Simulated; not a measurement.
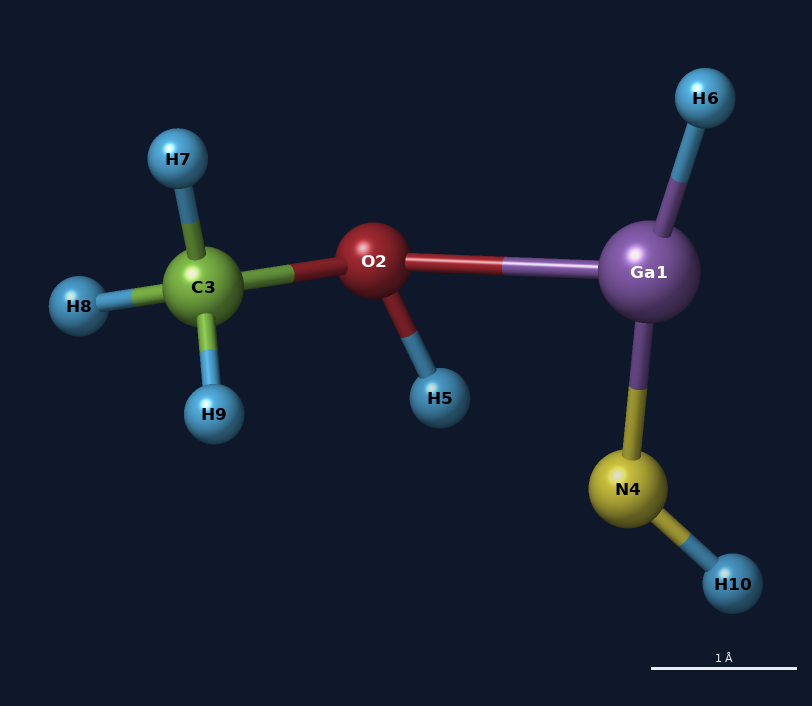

The view is orthographic, and the bar gives the scale. The computed structure is the end point of a PBE0-D4/def2-TZVP saddle-point search.

Give an XYZ file in the frame of the picture: x to the right, y up, z towards the viewer, origin at the mean of the atomic positions.

```xyz
10
CH6GaNO
Ga   1.58   0.38   0.22
O   -0.32   0.45  -0.50
C   -1.50   0.27   0.26
N    1.43  -1.12  -0.67
H    0.14  -0.49  -0.87
H    1.97   1.58   1.10
H   -1.67   1.16   0.87
H   -2.35   0.14  -0.41
H   -1.42  -0.60   0.91
H    2.16  -1.77  -0.92
```

Run time: the calculation behind this (10 atoms in its input) took 14 s on 4 threads (processor not recorded). The program was a development build.
